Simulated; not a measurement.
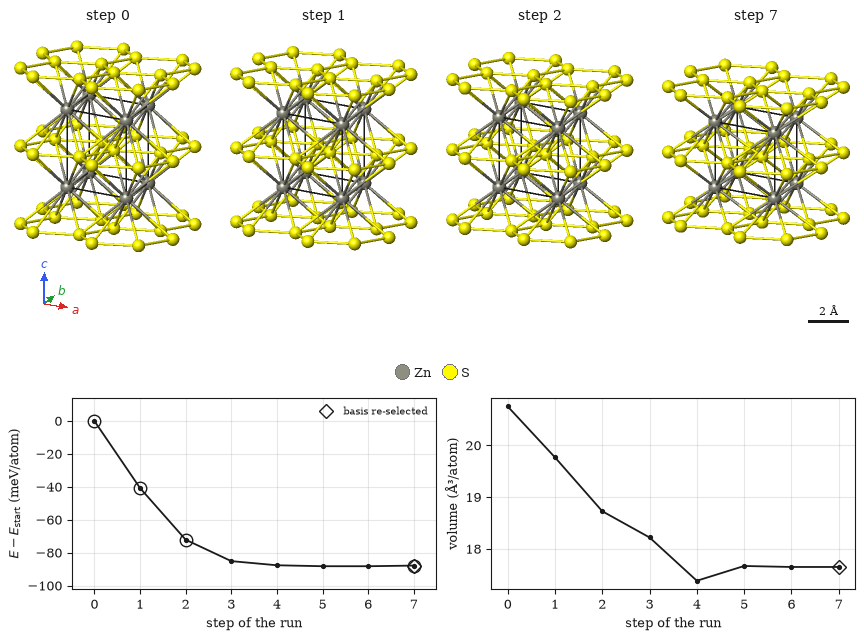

Frames of a relaxation of a crystal of ZnS$_{2}$ (a generated structure, set up in P6/mmm), marked on the history of the run. A ball-and-stick model of the cell of the calculation, seen slightly off an axis.

Theory: DFT PBE, scalar-relativistic, plane waves, PAW.

Input file:
```yaml
crystal:
  lattice:
    - [4.23626187, 0.0, 0.0]
    - [-2.11813094, 3.6687104, 0.0]
    - [0.0, 0.0, 4.0059214]
  atoms:
    - { symbol: Zn, position: [0.0, 0.0, 0.0] }
    - { symbol: S, position: [0.33333333, 0.66666667, 0.5] }
    - { symbol: S, position: [0.66666667, 0.33333333, 0.5] }
basis:
  ecutwfc: 420
kpoints:
  mp_grid: { grid: [12, 12, 12] }
hamiltonian:
  xc: pbe
scf:
  occupations: { method: gaussian, width: 0.1 }
output:
  forces: true
  stress: true
  eigenvalues: true
relax:
  adjacent_minimum: "off"
  f_tol: 0.01
  max_steps: 80
  cell: { stress_tol: 0.05 }
```

Command:
```bash
dft run input.yaml --threads 1 --pin off --max-ram 2560MiB --backend cpu --events-out ev --progress --plain --runs-dir out
```

> What happens along the run?

The atoms keep their places relative to the cell (all moves are under 0.005 Å). Cell: a = b 4.236 → 4.258 Å (+0.5 %), c 4.006 → 3.372 Å (−15.8 %). Volume −14.9 %. Some distances before and after: Zn1–S2 3.161 → 2.981 Å, S2–S3 2.446 → 2.459 Å. The space group stays P6/mmm (No. 191). Over 6 accepted moves (7 points after the start) the energy falls by 87.8 meV per atom. All forces vanish by symmetry, so only the cell relaxes. Pressure: −2.78 GPa at the start and −0.01 GPa at the end. The SCF was repeated once at an unchanged geometry on a basis and grid sized afresh for the cell, which shifted the energy by 0.4 meV per atom at most. The run took 75 s on 1 thread of Arm Neoverse V1, with other jobs on the host, peak memory 0.41 GiB. From step 0 to 1: volume −4.7 %, energy −40.7 meV per atom. From step 1 to 2: volume −5.3 %, energy −31.4 meV per atom. From step 2 to 7: volume −5.8 %, energy −15.7 meV per atom.

```json
{"step": "0", "E − E(0), meV/atom": "0.00", "pressure, GPa": "-2.78", "volume, Å³/atom": "20.753", "note": ""}
{"step": "1", "E − E(0), meV/atom": "-40.69", "pressure, GPa": "-2.35", "volume, Å³/atom": "19.769", "note": ""}
{"step": "2", "E − E(0), meV/atom": "-72.06", "pressure, GPa": "-1.32", "volume, Å³/atom": "18.728", "note": ""}
{"step": "3", "E − E(0), meV/atom": "-85.07", "pressure, GPa": "-1.69", "volume, Å³/atom": "18.222", "note": ""}
{"step": "4", "E − E(0), meV/atom": "-87.59", "pressure, GPa": "0.77", "volume, Å³/atom": "17.385", "note": ""}
{"step": "5", "E − E(0), meV/atom": "-88.17", "pressure, GPa": "-0.04", "volume, Å³/atom": "17.671", "note": ""}
{"step": "6", "E − E(0), meV/atom": "-88.17", "pressure, GPa": "0.00", "volume, Å³/atom": "17.651", "note": ""}
{"step": "7", "E − E(0), meV/atom": "-87.78", "pressure, GPa": "-0.01", "volume, Å³/atom": "17.651", "note": "same geometry, new basis"}
```
